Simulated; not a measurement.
The U⁴⁸⁺ ion; electrons: [Kr] 4d8 (high spin). Method: non-relativistic Kohn-Sham, LB94 model potential, spin-polarised, spherical densities, point nucleus; computed with the in-house radial solver.

Wanted: the radial spin density.

The curve integrates to 2 unpaired electrons, held by 4d (+2). Its largest value, 8.30 electrons/bohr, lies near r = 0.31 bohr. Regions of the opposite sign are negligible. At the nucleus the spin density is −0.754 bohr⁻³.

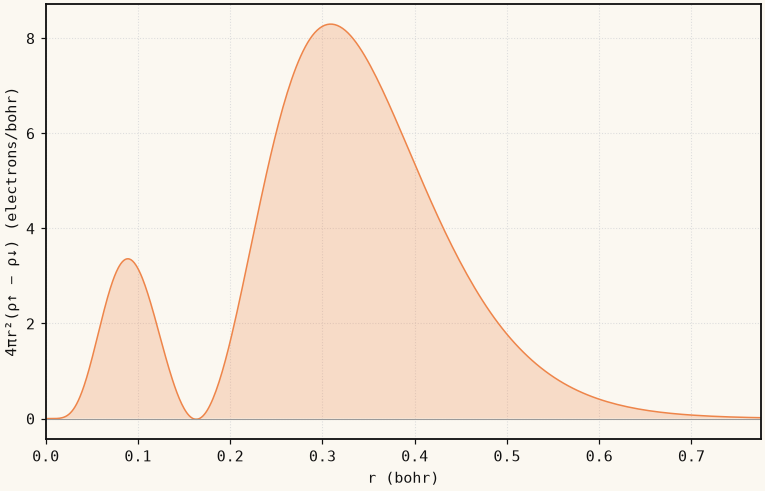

Run time: the run behind this took 0.15 s on one thread (processor not recorded).
